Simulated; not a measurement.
# Band gap in an electric field: honeycomb ZnO three layers, AA'

Runs of a honeycomb ZnO three layers, AA', by PBE; each point is a run of its own.

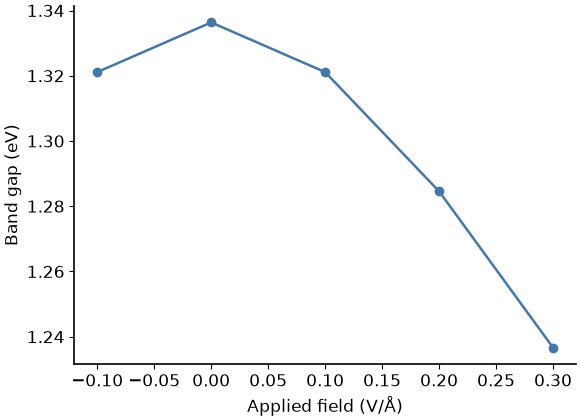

Without a field the gap is 1.34 eV; at 0.3 V/Å it is 1.24 eV.

| Applied field (V/Å) | Band gap (eV) |
| --- | --- |
| −0.1 | 1.32 |
| 0 | 1.34 |
| 0.1 | 1.32 |
| 0.2 | 1.28 |
| 0.3 | 1.24 |

Values given without a source come from calculations.

Wall times in the study that this comes from, which may hold more runs than are used here (PBE-D3(BJ), ZnO, 6 atoms, k-mesh 18×18×1, cutoff 420 eV), all on 2 threads of Intel Xeon at 2.50GHz (Skylake/Cascade Lake), shared host:

| run | runs | wall time |
| --- | --- | --- |
| SCF, bands and DOS | 1 | 55 s |
| SCF and bands | 4 | 62 to 66 s each |
